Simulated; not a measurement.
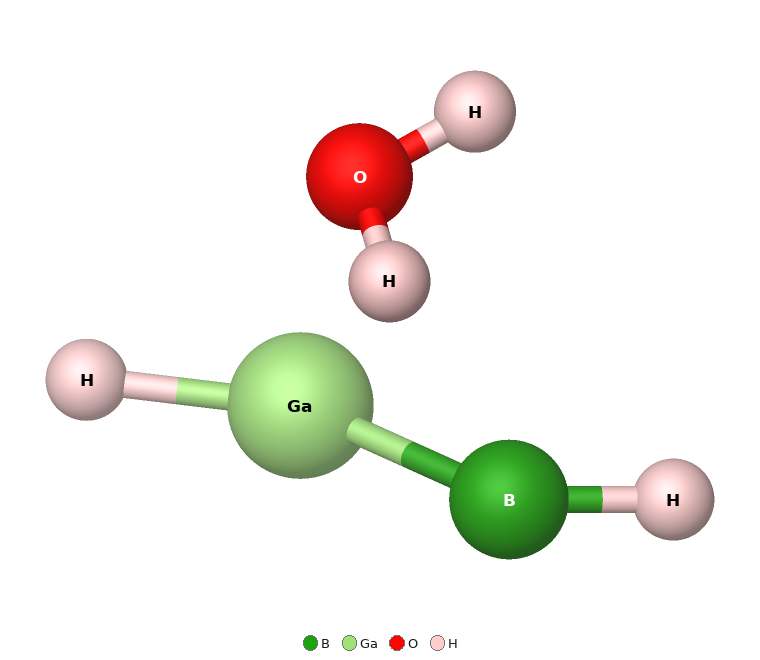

The geometry was computed by an optimisation with PBE-D4/def2-SVP. No frequency run is at hand to confirm it as a minimum. Method: RKS PBE-D4/def2-SVP.

**What is the dipole moment?**

2.11 D.

**Estimate the dispersion correction.**

−11.1 kJ/mol.

Timing: the run behind this (7 atoms in its input) took 32 s of wall time on 2 threads of Arm Neoverse V1. The host was shared, so the time is rough. The program was a development build.
